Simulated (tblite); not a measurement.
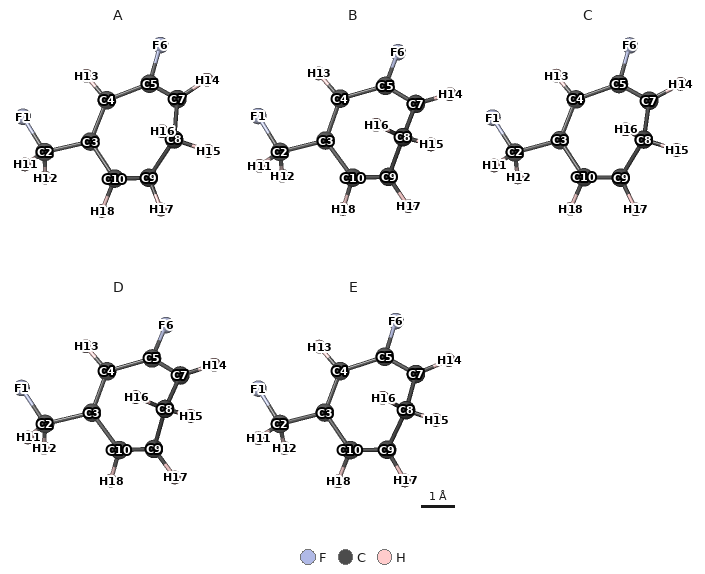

5 geometries from one relaxation of C8H8F2, in shuffled order. The picture is a ball-and-stick view, seen at a tilt.

Method: GFN2-xTB geometry optimisation, gas phase (tblite). 

Put them in the order of the run, from the start to the converged end.

A, C, E, B, D. They are steps 0, 21, 29, 41, 75, at +22.9 kJ/mol, +12.7 kJ/mol, +8.32 kJ/mol, +3.38 kJ/mol relative to the last. H16 moves most after the best rigid fit: 0.90 Å. By element the largest moves are H 0.90 Å, F 0.38 Å, C 0.30 Å. Near-neighbour distances that change, for instance: C8–H15 1.105 → 1.087 Å, C10–H18 1.094 → 1.082 Å, C3–C10 1.458 → 1.446 Å, C2–H12 1.108 → 1.097 Å. Bond angles that change, for instance: C7–C8–C9 118.2° → 105.4°, C5–C7–C8 129.1° → 120.3°, C8–C9–C10 129.8° → 121.9°. Among other motions, torsion angles change about C8–C9 by about 45°, C7–C8 by about 40°. Over 75 geometry steps the energy falls by 22.9 kJ/mol.

The GFN2-xTB geometry optimisation behind this (18 atoms in its input) took 0.55 s on one thread of Intel Xeon Platinum 8488C, with a peak memory of 0.18 GiB. The host was shared with other jobs, which can slow a run.
